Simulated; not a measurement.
**AlNH4SO: single-point calculation**

AlNH4SO, multiplicity 3, computed with CCSDTQ/STO-6G, UHF.

The run did not end well. The geometry is that of the parent species in another charge or spin state. The geometry comes from this level: PBE0-D4/def2-TZVP.

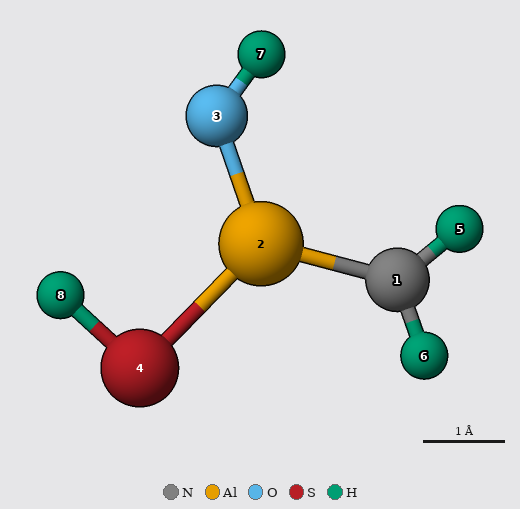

*The input geometry (ball-and-stick view, seen on its broad side; atoms are numbered from 1 in the order of the input). Sticks mark near contacts.*

Bond lengths as drawn: Al–N 1.76 Å, Al–O 1.69 Å, Al–S 2.18 Å, H–N 1.01 Å, H–O 0.95 Å and H–S 1.34 Å.

## The input
```yaml
basis:
  gaussian: {orbitals: STO-6G.json}
crystal:
  periodic: [false, false, false]
  atoms:
    - {symbol: N, position_ang: [-0.448900, 1.481100, 0.151700]}
    - {symbol: Al, position_ang: [-0.001700, -0.212600, -0.028900]}
    - {symbol: O, position_ang: [1.598400, -0.763100, -0.074000]}
    - {symbol: S, position_ang: [-1.566000, -1.717100, -0.210400]}
    - {symbol: H, position_ang: [0.192800, 2.250800, 0.241800]}
    - {symbol: H, position_ang: [-1.398500, 1.814200, 0.179400]}
    - {symbol: H, position_ang: [2.372300, -0.208400, -0.005300]}
    - {symbol: H, position_ang: [-0.656100, -2.701900, -0.310000]}
accuracy: low
correlation: {method: ccsdtq, frozen_orbitals: {Al: 5, H: 0, "N": 1, O: 1, S: 5}}
magnetization: {spin_polarized: true, initial_magnetization: 2}
```

Hardware: 1 thread of Intel Xeon @ 2.50GHz (Skylake/Cascade Lake), 128 GiB of memory available, shared host.

Run as:
```bash
dft run molecule.yaml --threads 1 --pin off --max-ram 2610MiB --events-out events.jsonl --progress --plain --runs-dir runs
```

## The program's output
```
Functional definition: HF
  name "HF"
  exchange = exact_x
  correlation = 0
597 factors; integrals over basis functions are off by at most 7.5e-8 eV
mean field evaluation 1: about -20897.5436 eV, gradient 2.0e1 eV
mean field evaluation 2: about -20897.6702 eV, gradient 2.0e1 eV
mean field evaluation 4: about -20901.2740 eV, gradient 3.1e0 eV
mean field evaluation 8: about -20901.7430 eV, gradient 1.5e-1 eV
mean field evaluation 16: about -20900.6273 eV, gradient 5.9e0 eV
mean field evaluation 32: about -20901.7387 eV, gradient 1.5e-1 eV
mean field evaluation 64: about -20901.7335 eV, gradient 3.8e-1 eV
mean field evaluation 96: about -20900.5666 eV, gradient 7.9e-3 eV
mean field evaluation 128: about -20900.9325 eV, gradient 1.8e0 eV
mean field evaluation 160: about -20901.3018 eV, gradient 9.1e-4 eV
mean field evaluation 192: about -20893.7484 eV, gradient 1.2e0 eV
mean field evaluation 224: about -20900.7317 eV, gradient 2.5e-1 eV
mean field evaluation 256: about -20901.0465 eV, gradient 1.9e0 eV
mean field evaluation 288: about -20900.7662 eV, gradient 1.9e0 eV
mean field evaluation 320: about -20900.7661 eV, gradient 1.9e0 eV
mean field evaluation 352: about -20900.3930 eV, gradient 4.8e-3 eV
mean field evaluation 384: about -20899.2564 eV, gradient 4.2e-4 eV
mean field evaluation 416: about -20900.1988 eV, gradient 4.2e0 eV
mean field evaluation 448: about -20900.1096 eV, gradient 5.1e0 eV
mean field evaluation 480: about -20900.5153 eV, gradient 6.3e-4 eV
mean field -20901.74086363 eV, -768.1248090295 hartree, gradient 2.8e-6 eV, S^2 2.009830; 20 other end points of the search recorded, 0 dependent functions left out
determinant -20901.74086363 eV, -768.1248090295 hartree, with singles and doubles -20905.77835542 eV, -768.2731841163 hartree
determinant -20901.30181550 eV, -768.1086743083 hartree, with singles and doubles -20905.24475677 eV, -768.2535747275 hartree
determinant -20901.16457801 eV, -768.1036309236 hartree, with singles and doubles -20905.16649555 eV, -768.2506986806 hartree
determinant -20901.10165213 eV, -768.1013184403 hartree, with singles and doubles -20905.22656028 eV, -768.2529060187 hartree
determinant -20901.06455822 eV, -768.0999552642 hartree, with singles and doubles -20905.02672871 eV, -768.2455623441 hartree
determinant -20900.73319474 eV, -768.0877778811 hartree, with singles and doubles -20904.66802321 eV, -768.2323801600 hartree
determinant -20900.70376555 eV, -768.0866963780 hartree, with singles and doubles -20904.54086911 eV, -768.2277073329 hartree
determinant -20900.56655999 eV, -768.0816541668 hartree, with singles and doubles -20904.40125775 eV, -768.2225767104 hartree
determinant -20900.51530025 eV, -768.0797704062 hartree, with singles and doubles -20905.50782601 eV, -768.2632423438 hartree
determinant -20900.46155550 eV, -768.0777953231 hartree, with singles and doubles -20905.59896260 eV, -768.2665915516 hartree
determinant -20900.39301129 eV, -768.0752763696 hartree, with singles and doubles -20904.41386041 eV, -768.2230398496 hartree
determinant -20899.97544617 eV, -768.0599311347 hartree, with singles and doubles -20903.62766068 eV, -768.1941475424 hartree
determinant -20899.25637417 eV, -768.0335057259 hartree, with singles and doubles -20903.08057388 eV, -768.1740424730 hartree
determinant -20901.74086363 eV, -768.1248090295 hartree, with singles and doubles -20905.79143270 eV, -768.2736646975 hartree
determinant -20901.30181550 eV, -768.1086743083 hartree, with singles and doubles -20905.35457638 eV, -768.2576105238 hartree
determinant -20900.51530025 eV, -768.0797704062 hartree, with singles and doubles -20905.76283332 eV, -768.2726136897 hartree
determinant -20900.46155550 eV, -768.0777953231 hartree, with singles and doubles -20905.75112841 eV, -768.2721835419 hartree
12 core orbitals not correlated: weight in the atoms' cores, before any rotation towards them, 0.999 or more for the frozen orbitals, at most 0.000 for the correlated occupied ones
reference -20901.74086363 eV, -768.1248090295 hartree; 13, 11 occupied and 7, 9 virtual orbitals, 597 factors
second order -3.06654766 eV of doubles, -0.00000000 eV of singles
cycle   1  -3.60648872 eV  change   -5.4e-1 eV  update   9.8e-2
cycle   2  -3.94602875 eV  change   -3.4e-1 eV  update   4.7e-2
cycle   3  -4.12991974 eV  change   -1.8e-1 eV  update   3.5e-2
cycle   4  -4.16483213 eV  change   -3.5e-2 eV  update   1.8e-2
cycle   5  -4.18209141 eV  change   -1.7e-2 eV  update   1.7e-2
cycle   6  -4.18935571 eV  change   -7.3e-3 eV  update   1.2e-2
cycle   7  -4.20744573 eV  change   -1.8e-2 eV  update   9.8e-3
cycle   8  -4.21669581 eV  change   -9.3e-3 eV  update   7.3e-3
cycle   9  -4.22227744 eV  change   -5.6e-3 eV  update   5.5e-3
cycle  10  -4.22553538 eV  change   -3.3e-3 eV  update   3.4e-3
cycle  11  -4.22769060 eV  change   -2.2e-3 eV  update   2.9e-3
cycle  12  -4.22805693 eV  change   -3.7e-4 eV  update   2.6e-3
cycle  13  -4.22847611 eV  change   -4.2e-4 eV  update   3.0e-3
cycle  14  -4.22893850 eV  change   -4.6e-4 eV  update   4.3e-3
cycle  15  -4.22940779 eV  change   -4.7e-4 eV  update   3.4e-3
cycle  16  -4.22932988 eV  change    7.8e-5 eV  update   1.4e-3
cycle  17  -4.22980697 eV  change   -4.8e-4 eV  update   1.6e-3
cycle  18  -4.23000016 eV  change   -1.9e-4 eV  update   8.3e-4
cycle  19  -4.23008362 eV  change   -8.3e-5 eV  update   8.7e-4
cycle  20  -4.23013259 eV  change   -4.9e-5 eV  update   5.1e-4
cycle  21  -4.23012375 eV  change    8.8e-6 eV  update   2.9e-4
cycle  22  -4.23007156 eV  change    5.2e-5 eV  update   3.8e-4
cycle  23  -4.22992694 eV  change    1.4e-4 eV  update   4.0e-4
cycle  24  -4.22988930 eV  change    3.8e-5 eV  update   3.0e-4
```

## Outcome

```csv
quantity,value
outcome,stopped at the time limit
wall time,15 min
peak memory,1.5 GiB
```

The run was cut off by its time limit, so the output is incomplete. The input asks for low accuracy.
